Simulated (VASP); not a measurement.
# Gap, carriers and strain in AsN, part 2 of 2

Aim: the gap of AsN, the masses at its band edges and their response to strain. The cell is generated by rule, not measured, and may not be a known phase.

VASP 6.6.1, plane waves and PAW; the level of theory is named at each step.

So far. Step 3 (Bands on a dense mesh): Of the bands kept, 2 cross the Fermi level on this path.

The structure was built from a prototype and need not be the compound's stable phase.

## Step 4: Bands with spin-orbit coupling

This step: LDA, spin-orbit coupling; plane waves and PAW (As, N); invented cell (VASP 6.6.1).

Spin-orbit coupling can split and shift the band edges, more so for heavy elements, so the bands are solved again with spinors.

File INCAR:

```
SYSTEM = AsN
PREC = Accurate
ENCUT = 520
EDIFF = 1E-06
NELM = 100
ISMEAR = 0
SIGMA = 0.02
LREAL = .FALSE.
ALGO = Normal
GGA = CA
LNONCOLLINEAR = .TRUE.
MAGMOM = 0 0 0 0 0 0
NBANDS = 22
GGA_COMPAT = .FALSE.
LASPH = .TRUE.
LSORBIT = .TRUE.
LORBIT = 11
LWAVE = .FALSE.
LCHARG = .FALSE.
KPAR = 4
ISIF = 2
```

File POSCAR:

```
AsN
1.0
    0.0000000000      2.2285700000      2.2285700000
    2.2285700000      0.0000000000      2.2285700000
    2.2285700000      2.2285700000      0.0000000000
As N
1 1
Direct
    0.0000000000      0.0000000000      0.0000000000
    0.2500000000      0.2500000000      0.2500000000
```

File KPOINTS:

```
Automatic mesh
0
Gamma
10 10 10
0 0 0
```

File KPOINTS_OPT:

```
Line mode
16
Line-mode
Reciprocal
  0.00000000   0.00000000   0.00000000 GAMMA
  0.50000000   0.00000000   0.50000000 X

  0.50000000   0.00000000   0.50000000 X
  0.50000000   0.25000000   0.75000000 W

  0.50000000   0.25000000   0.75000000 W
  0.37500000   0.37500000   0.75000000 K

  0.37500000   0.37500000   0.75000000 K
  0.00000000   0.00000000   0.00000000 GAMMA

  0.00000000   0.00000000   0.00000000 GAMMA
  0.50000000   0.50000000   0.50000000 L

  0.50000000   0.50000000   0.50000000 L
  0.62500000   0.25000000   0.62500000 U

  0.62500000   0.25000000   0.62500000 U
  0.50000000   0.25000000   0.75000000 W

  0.50000000   0.25000000   0.75000000 W
  0.50000000   0.50000000   0.50000000 L

  0.50000000   0.50000000   0.50000000 L
  0.37500000   0.37500000   0.75000000 K

  0.62500000   0.25000000   0.62500000 U
  0.50000000   0.00000000   0.50000000 X
```

PAW data sets: As and N (LDA family, release 64).

The run is started by

```bash
> mpirun -np 4 vasp_ncl
```

What it wrote:

```text
[... set-up lines as in an earlier step ...]
 entering main loop
       N       E                     dE             d eps       ncg     rms          rms(c)
DAV:   1     0.311094106054E+02    0.31109E+02   -0.48809E+03  3212   0.837E+02
DAV:   2    -0.111626317527E+02   -0.42272E+02   -0.40267E+02  4304   0.177E+02
DAV:   3    -0.129096514963E+02   -0.17470E+01   -0.17285E+01  4040   0.316E+01
DAV:   4    -0.129159245594E+02   -0.62731E-02   -0.62720E-02  3524   0.223E+00
DAV:   5    -0.129159469237E+02   -0.22364E-04   -0.22365E-04  3830   0.123E-01    0.115E+01
DAV:   6    -0.114783452675E+02    0.14376E+01   -0.54585E+00  3386   0.188E+01    0.452E+00
DAV:   7    -0.114423913788E+02    0.35954E-01   -0.41909E-01  3368   0.533E+00    0.362E+00
DAV:   8    -0.114407593438E+02    0.16320E-02   -0.12127E-01  3296   0.284E+00    0.136E+00
DAV:   9    -0.114252452564E+02    0.15514E-01   -0.31943E-02  3296   0.157E+00    0.165E-01
DAV:  10    -0.114254592312E+02   -0.21397E-03   -0.33795E-03  3752   0.453E-01    0.640E-02
DAV:  11    -0.114254216087E+02    0.37623E-04   -0.74662E-05  3482   0.724E-02    0.126E-02
DAV:  12    -0.114254206110E+02    0.99770E-06   -0.51129E-06  3668   0.190E-02
   1 F= -.11425421E+02 E0= -.11425191E+02  d E =-.458759E-03  mag=    -0.0000    -0.0000    -0.0000
 Start KPOINTS_OPT (optional k-point list driver)
k-point batch [1-73\160]
       N       E                     dE             ncg
DAV:   1     0.335078750794E+04   -0.17820E+05     3212
DAV:   2     0.341771799096E+03   -0.30090E+04     4340
DAV:   3     0.218220756433E+03   -0.12355E+03     4028
DAV:   4     0.217754409967E+03   -0.46635E+00     3572
DAV:   5     0.217753128838E+03   -0.12811E-02     3836
DAV:   6     0.217753122754E+03   -0.60840E-05     3446
DAV:   7     0.217753122677E+03   -0.77204E-07     2990
[...]
k-point batch [147-160\160]
       N       E                     dE             ncg
DAV:   1     0.251180773456E+05   -0.58419E+04      616
DAV:   2     0.246172872260E+05   -0.50079E+03      848
DAV:   3     0.246003635573E+05   -0.16924E+02      784
DAV:   4     0.246003159756E+05   -0.47582E-01      688
DAV:   5     0.246003158642E+05   -0.11144E-03      730
DAV:   6     0.246003158638E+05   -0.38250E-06      662
```

Run time: 41 s. Hardware: 4 MPI ranks of AMD EPYC 7R43, shared host; peak memory 0.81 GiB; 2.7 min of CPU time.

From OUTCAR (step 4):

```text
The static configuration has the point symmetry T_d .

 Found     73 irreducible k-points:

   k-points           NKPTS =     73   k-points in BZ     NKDIM =     73   number of bands    NBANDS=     22

   NELECT =      10.0000    total number of electrons

 E-fermi :   9.5961

 k-point     1 :       0.0000    0.0000    0.0000
  band No.  band energies     occupation
    ...
      6       4.5569      1.00000
      7       4.5569      1.00000
      8       4.5569      1.00000
      9       5.3680      1.00000
     10       5.3680      1.00000
     11      11.5094      0.00000
     12      11.5094      0.00000
     13      11.9498      0.00000
     14      11.9498      0.00000
     15      11.9498      0.00000
    ...

 k-point     2 :       0.1000    0.0000    0.0000
  band No.  band energies     occupation
    ...
      6       4.3686      1.00000
      7       4.4140      1.00000
      8       4.4161      1.00000
      9       6.5481      1.00000
     10       6.5481      1.00000
     11      11.5568      0.00000
     12      11.5568      0.00000
     13      11.9810      0.00000
     14      11.9810      0.00000
     15      12.1657      0.00000
    ...

  Total        7.3316592      7.3316592      7.3316592     -0.0000000     -0.0000000      0.0000000
  in kB      530.6449236    530.6449236    530.6449236     -0.0000000     -0.0000000      0.0000000
  external PRESSURE =     530.6449236 kB  Pullay stress =       0.0000000 kB

 POSITION                                       TOTAL-FORCE (eV/Angst)
 -----------------------------------------------------------------------------------
      0.00000      0.00000      0.00000        -0.000000     -0.000000      0.000000
      1.11428      1.11428      1.11428         0.000000      0.000000     -0.000000
 -----------------------------------------------------------------------------------
    total drift:                               -0.000000     -0.000000     -0.000000

  FREE ENERGIE OF THE ION-ELECTRON SYSTEM (eV)
  ---------------------------------------------------
  free  energy   TOTEN  =       -11.4254206110 eV

  energy  without entropy=      -11.4249618516  energy(sigma->0) =      -11.42519123

 Spin-Orbit-Coupling matrix elements
 Ion:    1  E_soc:     -0.0192416
 Ion:    2  E_soc:     -0.0001666

 total charge
# of ion       s       p       d       tot
------------------------------------------
    1        1.347   1.292   0.211   2.851
    2        1.371   2.359   0.000   3.730
--------------------------------------------------
tot          2.719   3.651   0.211   6.581

 magnetization (x)
# of ion       s       p       d       tot
------------------------------------------
    1       -0.000  -0.000   0.000  -0.000
    2       -0.000   0.000   0.000   0.000
--------------------------------------------------
tot         -0.000   0.000   0.000   0.000

 magnetization (y)
# of ion       s       p       d       tot
------------------------------------------
    1       -0.000   0.000   0.000  -0.000
    2        0.000  -0.000   0.000  -0.000
--------------------------------------------------
tot         -0.000  -0.000   0.000  -0.000

 magnetization (z)
# of ion       s       p       d       tot
------------------------------------------
    1       -0.000  -0.000  -0.000  -0.000
    2       -0.000  -0.000   0.000  -0.000
--------------------------------------------------
tot         -0.000  -0.000  -0.000  -0.000

[... 6 parts as in an earlier step ...]

[... 6 further parts left out ...]
```

LASPH is switched on together with spin-orbit coupling, so the change from the scalar run holds both.

Numbers from this step:

| Property | Result |
| --- | --- |
| bands | 22 |
| irreducible k-points | 73 |
| free energy (TOTEN) | -11.43 eV |
| energy at zero smearing | -11.43 eV |
| Fermi energy | 9.596 eV |
| pressure | 53.06 GPa |

The spin moment in the PAW sphere vanishes on all atoms.

On-site spin-orbit energy by atom:

| atom | on-site spin-orbit energy (eV) |
| --- | --- |
| As1 | -0.0192 |
| N2 | -0.0002 |

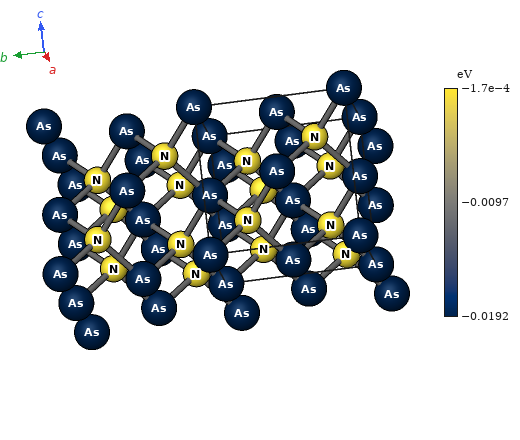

Atoms coloured by on-site spin-orbit energy. Bonds to atoms that aren't drawn are left out. 2×2×1 conventional cells are drawn. Some periodic images of atoms are drawn too.

The electronic bands at the labelled points (eV, zero at the Fermi level; # counts the bands kept):

| point | #5 | #6 | #7 | #8 | #9 | #10 | #11 | #12 |
| --- | --- | --- | --- | --- | --- | --- | --- | --- |
| Γ | -5.04 | -5.04 | -4.23 | -4.23 | 1.91 | 1.91 | 2.35 | 2.35 |
| X | -8.07 | -8.07 | -2.51 | -2.51 | -0.81 | -0.81 | 7.31 | 7.31 |
| W | -9.14 | -9.09 | 1.14 | 1.16 | 1.47 | 1.49 | 3.30 | 3.53 |
| K | -7.58 | -7.58 | -1.22 | -1.22 | 1.53 | 1.53 | 5.71 | 5.88 |
| Γ | -5.04 | -5.04 | -4.23 | -4.23 | 1.91 | 1.91 | 2.35 | 2.35 |
| L | -6.21 | -6.21 | -2.58 | -2.58 | 3.07 | 3.07 | 3.27 | 3.27 |
| U | -7.58 | -7.58 | -1.22 | -1.22 | 1.53 | 1.53 | 5.71 | 5.88 |
| W | -9.14 | -9.09 | 1.14 | 1.16 | 1.47 | 1.49 | 3.30 | 3.53 |
| L | -6.21 | -6.21 | -2.58 | -2.58 | 3.07 | 3.07 | 3.27 | 3.27 |
| K | -7.58 | -7.58 | -1.22 | -1.22 | 1.53 | 1.53 | 5.71 | 5.88 |
| jump to U | -7.58 | -7.58 | -1.22 | -1.22 | 1.53 | 1.53 | 5.71 | 5.88 |
| X | -8.07 | -8.07 | -2.51 | -2.51 | -0.81 | -0.81 | 7.31 | 7.31 |

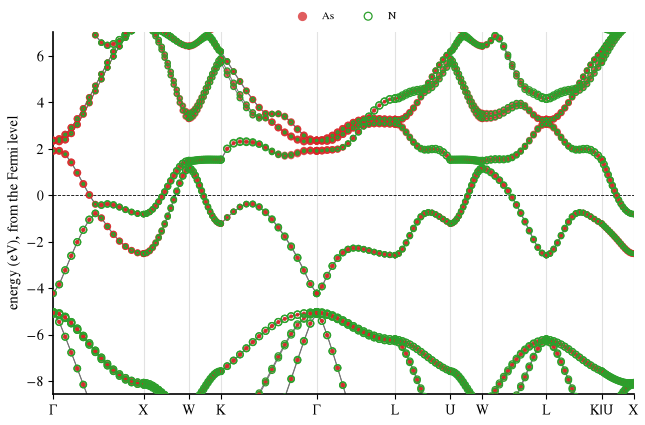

Electronic bands along the path; dots are coloured as in the legend, and their area grows with the weight.

## Step 5: Orbitals for bands with HSE06

This step: PBE; plane waves and PAW (As, N); invented cell (VASP 6.6.1).

The hybrid starts from PBE orbitals, which saves many expensive cycles.

File INCAR:

```
SYSTEM = AsN
PREC = Accurate
ENCUT = 520
EDIFF = 1E-05
NELM = 100
ISMEAR = 0
SIGMA = 0.02
LREAL = .FALSE.
ALGO = Normal
GGA = PE
NBANDS = 11
LORBIT = 11
LWAVE = .TRUE.
LCHARG = .FALSE.
KPAR = 4
```

POSCAR is that of step 4.

File KPOINTS:

```
Automatic mesh
0
Gamma
6 6 6
0 0 0
```

The run is started by

```bash
> mpirun -np 4 vasp_std
```

What it wrote:

```text
[banner, memory and clock lines left out]
running    4 mpi-ranks, on    1 nodes
 distrk:  each k-point on    1 cores,    4 groups
 distr:  one band on    1 cores,    1 groups

 POSCAR found type information on POSCAR AsN
 POSCAR found :  2 types and       2 ions
|                                                                             |
|               ----> ADVICE to this user running VASP <----                  |
|                                                                             |
|     You enforced a specific xc type in the INCAR file but a different       |
|     [... a line on the potential file left out ...]
|     I HOPE YOU KNOW WHAT YOU ARE DOING!                                     |
|                                                                             |

 LDA part: xc-table for (Slater+PW92), standard interpolation
 POSCAR, INCAR and KPOINTS ok, starting setup
 FFT: planning ... GRIDC
 FFT: planning ... GRID_SOFT
 FFT: planning ... GRID
 WAVECAR not read
 entering main loop
       N       E                     dE             d eps       ncg     rms          rms(c)
DAV:   1     0.256242778171E+02    0.25624E+02   -0.55573E+03   352   0.835E+02
DAV:   2    -0.985708330470E+01   -0.35481E+02   -0.34319E+02   437   0.151E+02
DAV:   3    -0.110331070163E+02   -0.11760E+01   -0.11567E+01   439   0.258E+01
DAV:   4    -0.110362562288E+02   -0.31492E-02   -0.31491E-02   376   0.164E+00
DAV:   5    -0.110362651225E+02   -0.88936E-05   -0.88945E-05   424   0.824E-02    0.118E+01
DAV:   6    -0.941867996580E+01    0.16176E+01   -0.13170E+01   367   0.199E+01    0.489E+00
DAV:   7    -0.937157787148E+01    0.47102E-01   -0.63858E-01   361   0.480E+00    0.375E+00
DAV:   8    -0.936338552340E+01    0.81923E-02   -0.77083E-02   388   0.154E+00    0.983E-01
DAV:   9    -0.936049862520E+01    0.28869E-02   -0.12293E-02   385   0.489E-01    0.172E-01
DAV:  10    -0.936047459172E+01    0.24033E-04   -0.61475E-04   391   0.159E-01    0.428E-02
DAV:  11    -0.936047640432E+01   -0.18126E-05   -0.33435E-05   372   0.380E-02
   1 F= -.93604764E+01 E0= -.93598803E+01  d E =-.119212E-02
 writing wavefunctions
```

Run time: 2.6 s. Hardware: 4 MPI ranks; peak memory 0.42 GiB; 7.3 s of CPU time.

Parts of OUTCAR (step 5):

```text
   k-points           NKPTS =     16   k-points in BZ     NKDIM =     16   number of bands    NBANDS=     11

   NELECT =      10.0000    total number of electrons

 E-fermi :  10.3947

 k-point     1 :       0.0000    0.0000    0.0000
  band No.  band energies     occupation
      1     -11.6855      2.00000
      2       4.9051      2.00000
      3       4.9051      2.00000
      4       4.9051      2.00000
      5       5.5221      2.00000
      6      12.1893      0.00000
      7      12.1893      0.00000
      8      12.1893      0.00000
      9      19.6682      0.00000
     10      23.2811      0.00000
    ...

  Total        9.0986598      9.0986598      9.0986598      0.0000000      0.0000000     -0.0000000
  in kB      658.5354714    658.5354714    658.5354714      0.0000000      0.0000000     -0.0000000
  external PRESSURE =     658.5354714 kB  Pullay stress =       0.0000000 kB

  FREE ENERGIE OF THE ION-ELECTRON SYSTEM (eV)
  ---------------------------------------------------
  free  energy   TOTEN  =        -9.3604764043 eV

  energy  without entropy=       -9.3592842799  energy(sigma->0) =       -9.35988034

[... 7 parts as in an earlier step ...]

[... 10 further parts left out ...]
```

The k-mesh is coarse for a metal. The PAW data sets were made with LDA, a small mismatch for this functional.

Numbers from this step:

```yaml
scf_cycles: 11
bands: 11
irreducible_k_points: 16
free_energy_toten: -9.360 eV
energy_at_zero_smearing: -9.360 eV
fermi_energy: 10.39 eV
pressure: 65.85 GPa
```

## Step 6: Bands with HSE06

This step: HSE06; plane waves and PAW (As, N); invented cell (VASP 6.6.1).

A quarter of screened exact exchange corrects much of the semilocal gap error; its cost forces a coarser mesh.

File INCAR:

```
SYSTEM = AsN
PREC = Accurate
ENCUT = 520
EDIFF = 1E-06
NELM = 100
ISMEAR = 0
SIGMA = 0.02
LREAL = .FALSE.
ALGO = Normal
LHFCALC = .TRUE.
AEXX = 0.25
GGA = PE
HFSCREEN = 0.2
LASPH = .TRUE.
NBANDS = 11
PRECFOCK = Fast
LORBIT = 11
LWAVE = .FALSE.
LCHARG = .FALSE.
KPAR = 4
ISIF = 2
```

POSCAR is that of step 5.

KPOINTS is that of step 5.

KPOINTS_OPT: that of step 4 with these lines changed.

```diff
@@ -1,3 +1,3 @@
 Line mode
-16
+8
 Line-mode
```

The WAVECAR or CHGCAR of an earlier step is read.

The run is started by

```bash
> mpirun -np 4 vasp_std
```

What it wrote:

```text
[banner, memory and clock lines left out]
running    4 mpi-ranks, on    1 nodes
 distrk:  each k-point on    1 cores,    4 groups
 distr:  one band on    1 cores,    1 groups

 POSCAR found type information on POSCAR AsN
 POSCAR found :  2 types and       2 ions
 [... a notice as in an earlier step ...]

 LDA part: xc-table for (Slater+PW92), standard interpolation
 found WAVECAR, reading the header
 POSCAR, INCAR and KPOINTS ok, starting setup
 FFT: planning ... GRIDC
 FFT: planning ... GRID_SOFT
 FFT: planning ... GRID
 reading WAVECAR
 the WAVECAR file was read successfully
 initial charge from wavefunction
 entering main loop
       N       E                     dE             d eps       ncg     rms          rms(c)
DAV:   1    -0.119250676233E+02   -0.11925E+02   -0.52235E-01   367   0.552E+00    0.135E+00
DAV:   2    -0.119255497737E+02   -0.48215E-03   -0.66920E-03   397   0.587E-01    0.844E-01
DAV:   3    -0.119239027899E+02    0.16470E-02   -0.15092E-03   373   0.295E-01    0.496E-01
DAV:   4    -0.119234257136E+02    0.47708E-03   -0.49005E-04   358   0.128E-01    0.290E-01
DAV:   5    -0.119233082505E+02    0.11746E-03   -0.18143E-04   382   0.683E-02    0.170E-01
DAV:   6    -0.119232832478E+02    0.25003E-04   -0.44972E-05   385   0.334E-02    0.100E-01
DAV:   7    -0.119232768918E+02    0.63561E-05   -0.10085E-05   385   0.154E-02    0.596E-02
DAV:   8    -0.119232753050E+02    0.15867E-05   -0.25295E-06   212   0.853E-03    0.360E-02
DAV:   9    -0.119232756370E+02   -0.33192E-06   -0.67882E-07   176   0.538E-03
   1 F= -.11923276E+02 E0= -.11922680E+02  d E =-.119170E-02
 Start KPOINTS_OPT (optional k-point list driver)
k-point batch [1-16\80]
       N       E                     dE             ncg
DAV:   1     0.464157220937E+03   -0.56344E+04      360
DAV:   2    -0.109918423480E+03   -0.57408E+03      424
DAV:   3    -0.138383132958E+03   -0.28465E+02      433
DAV:   4    -0.138681512624E+03   -0.29838E+00      427
DAV:   5    -0.138683429271E+03   -0.19166E-02      427
DAV:   6    -0.138683434034E+03   -0.47627E-05      412
DAV:   7    -0.138683434048E+03   -0.13719E-07      310
[...]
k-point batch [65-80\80]
       N       E                     dE             ncg
DAV:   1     0.316243519000E+03   -0.71116E+04      368
DAV:   2    -0.178360732109E+03   -0.49460E+03      462
DAV:   3    -0.199892066186E+03   -0.21531E+02      433
DAV:   4    -0.200115509690E+03   -0.22344E+00      421
DAV:   5    -0.200116469245E+03   -0.95956E-03      412
DAV:   6    -0.200116472168E+03   -0.29230E-05      409
DAV:   7    -0.200116472177E+03   -0.94441E-08      350
```

The job ended after 5.8 min (4 MPI ranks; peak memory 0.9 GiB; 23 min of CPU time).

Parts of OUTCAR (step 6):

```text
   k-points           NKPTS =     16   k-points in BZ     NKDIM =    216   number of bands    NBANDS=     11

   NELECT =      10.0000    total number of electrons

  exchange ACFDT corr.  =         0.00000000  see jH, gK, PRB 81, 115126

 E-fermi :  10.4300

 k-point     1 :       0.0000    0.0000    0.0000
  band No.  band energies     occupation
      1     -14.2716      2.00000
      2       3.9978      2.00000
      3       3.9978      2.00000
      4       3.9978      2.00000
      5       4.5402      2.00000
      6      12.6312      0.00000
      7      12.6312      0.00000
      8      12.6312      0.00000
      9      20.3905      0.00000
     10      24.0074      0.00000
    ...

  Total        8.1289721      8.1289721      8.1289721      0.0000000      0.0000000      0.0000000
  in kB      588.3521980    588.3521980    588.3521980      0.0000000      0.0000000      0.0000000
  external PRESSURE =     588.3521980 kB  Pullay stress =       0.0000000 kB

 POSITION                                       TOTAL-FORCE (eV/Angst)
 -----------------------------------------------------------------------------------
      0.00000      0.00000      0.00000         0.000000     -0.000000      0.000000
      1.11428      1.11428      1.11428        -0.000000      0.000000     -0.000000
 -----------------------------------------------------------------------------------
    total drift:                                0.000000     -0.000001     -0.000000

  FREE ENERGIE OF THE ION-ELECTRON SYSTEM (eV)
  ---------------------------------------------------
  free  energy   TOTEN  =       -11.9232756370 eV

  energy  without entropy=      -11.9220839413  energy(sigma->0) =      -11.92267979

[... 7 parts as in an earlier step ...]

[... 9 further parts left out ...]
```

Numbers from this step:

- SCF cycles: 9
- free energy (TOTEN): -11.92 eV
- energy at zero smearing: -11.92 eV
- Fermi energy: 10.43 eV
- pressure: 58.84 GPa

Electronic bands along the path, in eV, zero at the Fermi level; # counts the bands kept:

| point | #1 | #2 | #3 | #4 | #5 | #6 | #7 | #8 |
| --- | --- | --- | --- | --- | --- | --- | --- | --- |
| Γ | -6.43 | -6.43 | -6.43 | -5.89 | 2.20 | 2.20 | 2.20 | 9.96 |
| X | -15.93 | -9.76 | -9.76 | -3.51 | -1.25 | 7.75 | 8.00 | 8.00 |
| W | -15.60 | -10.94 | -10.89 | 0.79 | 1.36 | 3.20 | 6.54 | 8.18 |
| K | -15.63 | -11.56 | -9.18 | -1.94 | 1.37 | 6.03 | 6.57 | 7.50 |
| Γ | -6.43 | -6.43 | -6.43 | -5.89 | 2.20 | 2.20 | 2.20 | 9.96 |
| L | -15.85 | -7.72 | -7.72 | -3.63 | 3.17 | 3.17 | 4.31 | 10.59 |
| U | -15.63 | -11.56 | -9.18 | -1.94 | 1.37 | 6.03 | 6.57 | 7.50 |
| W | -15.60 | -10.94 | -10.89 | 0.79 | 1.36 | 3.20 | 6.54 | 8.18 |
| L | -15.85 | -7.72 | -7.72 | -3.63 | 3.17 | 3.17 | 4.31 | 10.59 |
| K | -15.63 | -11.56 | -9.18 | -1.94 | 1.37 | 6.03 | 6.57 | 7.50 |
| jump to U | -15.63 | -11.56 | -9.18 | -1.94 | 1.37 | 6.03 | 6.57 | 7.50 |
| X | -15.93 | -9.76 | -9.76 | -3.51 | -1.25 | 7.75 | 8.00 | 8.00 |

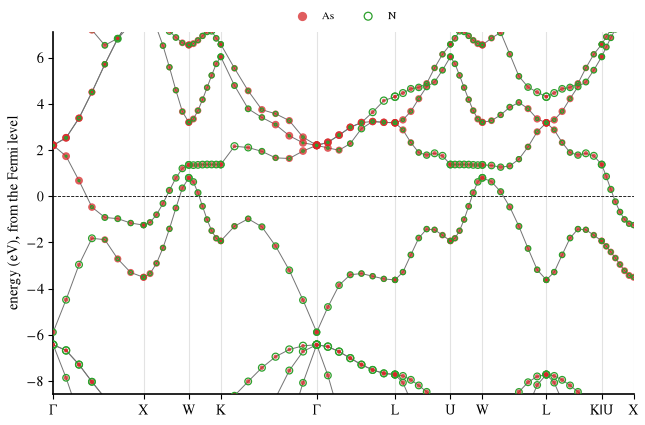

Electronic bands along the path; dots are coloured as in the legend, and their area grows with the weight.

Of the bands kept, 2 cross the Fermi level on this path.

## Step 7: What came out

| Property | Result |
| --- | --- |
| gap, LDA | none |
| gap with spin-orbit coupling | none |
| gap, HSE06 without spin-orbit coupling | none |

At this level the bands overlap or touch. Masses were not obtained, since there is no gap at this level. The strain response was not obtained, since there is no gap at this level.

[Lines on the potential files, build, host, timing and source positions are cut from VASP's logs without a mark.]

[Logs are printed without paths, hosts, clocks, repeated set-up lines and the standing remarks that a program may print on its own settings, such as how far it seeks lower states.]

[Hosts, paths, dates, database ids (printed as entryN), source tags and the programs' standing remarks are cut or masked in the printed files.]

[In band tables of VASP the shares of atoms and orbitals are scaled to a sum of 1 inside the atoms' spheres.]
